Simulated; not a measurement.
Input

```
crystal:
  periodic: [false, false, false]
  atoms:
    - {symbol: Ti, position_ang: [-0.140778, 0.210174, -0.300047]}
    - {symbol: O, position_ang: [1.528131, 0.543535, -0.801920]}
    - {symbol: C, position_ang: [2.922019, 0.499654, -0.831143]}
    - {symbol: O, position_ang: [-1.301997, 0.935662, -1.449847]}
    - {symbol: C, position_ang: [-1.476900, 1.683571, -2.616828]}
    - {symbol: O, position_ang: [-0.408751, -1.588130, -0.128189]}
    - {symbol: Si, position_ang: [-0.772402, -2.576415, 1.176146]}
    - {symbol: O, position_ang: [-0.894696, -1.627687, 2.555668]}
    - {symbol: Si, position_ang: [-0.796144, 0.023767, 2.843456]}
    - {symbol: O, position_ang: [-0.433148, 0.801168, 1.404132]}
    - {symbol: H, position_ang: [3.309653, 1.036318, -1.725850]}
    - {symbol: H, position_ang: [3.288599, -0.550892, -0.873709]}
    - {symbol: H, position_ang: [3.355288, 0.982208, 0.073910]}
    - {symbol: H, position_ang: [-2.046265, 2.616164, -2.402408]}
    - {symbol: H, position_ang: [-2.052619, 1.101636, -3.371623]}
    - {symbol: H, position_ang: [-0.501434, 1.971371, -3.073056]}
    - {symbol: H, position_ang: [0.328789, -3.575821, 1.377037]}
    - {symbol: H, position_ang: [-2.087201, -3.259358, 0.940668]}
    - {symbol: H, position_ang: [-2.118677, 0.505781, 3.362803]}
    - {symbol: H, position_ang: [0.298533, 0.267284, 3.840809]}
basis:
  gaussian: {orbitals: def2-TZVP, initial_orbitals: start.molden}
hamiltonian: {xc: pbe0, dispersion: d4}
scf: {omitted_lower_state_checks: [starts]}
output: {orbitals: {seedname: orbitals}}
```

Command:

```sh
dft run in.yaml --threads 2 --pin off --events-out ev --progress --plain --max-ram 22528MiB --backend cuda --devices 0, --max-vram 18GiB
```

Geometry: PBE-D4/def2-SVP.

Level of theory: RKS PBE0-D4/def2-TZVP.

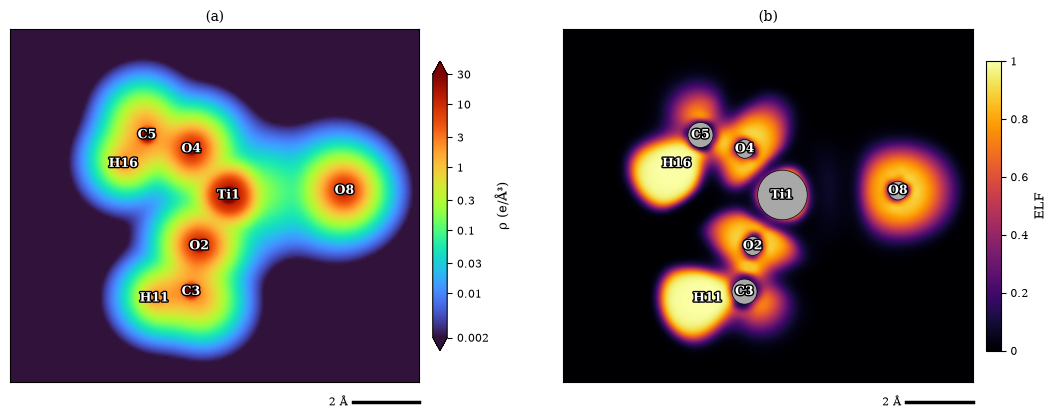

C$_{2}$H$_{10}$O$_{5}$Si$_{2}$Ti ((OMe)2Ti(OSiH2)2O). (a) electron density; (b) electron localisation function on the plane of atoms O2, C3 and H11. Grey discs cover the atomic cores in the ELF map.

> Interpret the plot.

The section cuts through Ti, O, C and H sites. C–O (1.39 Å): ρ is about 2.1 e/Å³ halfway, with its minimum of 1.8 e/Å³ about 0.5 Å from C; the ELF peaks at about 0.85 between the atoms, as expected for a polar covalent bond. Ti–O (1.77 Å): the density is about 1 e/Å³ at the midpoint; the ELF peaks at about 0.80 in the valence shell of O, 0.5 Å from its nucleus, and drops to about 0.25 between the two atoms. C–H (1.11 Å): ρ at the midpoint is about 2 e/Å³; the ELF climbs to about 1 towards the hydrogen, as it does in any bond to H: a covalent bond by its length. The ELF also peaks beside O8, away from the bonds: lone-pair regions.

Cost: the PBE0-D4/def2-TZVP single point behind this (20 atoms in its input) took 4.7 s on one NVIDIA H100 GPU, with 2 threads of AMD EPYC 7R13. The host and GPU were shared, and the program was a development build.
